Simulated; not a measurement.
```sh
dft run in.yaml --threads 2 --pin off --events-out ev --progress --plain --max-ram 4352MiB
```

```yaml
crystal:
  periodic: [false, false, false]
  atoms:
    - {symbol: C, position_ang: [0.763157, -1.431399, 0.301866]}
    - {symbol: N, position_ang: [-0.381016, -0.919548, 0.638575]}
    - {symbol: Al, position_ang: [-0.590624, 0.083656, -0.915076]}
    - {symbol: H, position_ang: [1.034808, -1.025246, -0.768418]}
    - {symbol: H, position_ang: [-0.029761, 1.578582, -0.790343]}
    - {symbol: H, position_ang: [-0.755716, -1.181164, 1.540586]}
basis:
  gaussian: {orbitals: def2-TZVPP}
magnetization: {spin_polarized: true, initial_magnetization: 1}
correlation: {method: ccsd_t}
scf: {omitted_lower_state_checks: [cluster_reference]}
```

Work out the structure from the coordinates.

It has 6 atoms: 1 carbon, 3 hydrogen, 1 aluminium and 1 nitrogen (CH₃AlN). The point group is C1. It is an open-shell species.

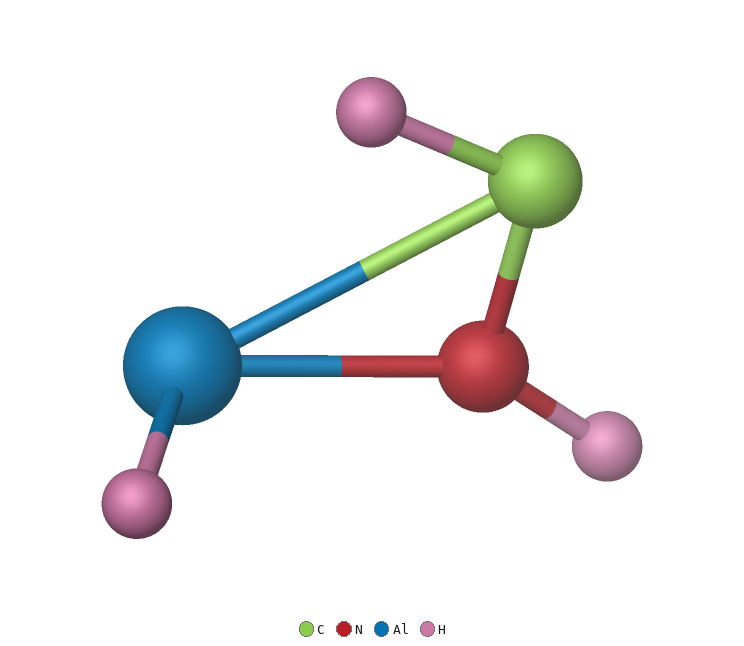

Time and hardware: the CCSD(T)/def2-TZVPP run behind this (6 atoms in its input) took 57 s (wall time) on 2 threads of Arm Neoverse V1. The host was shared with other jobs. The program was a development build.
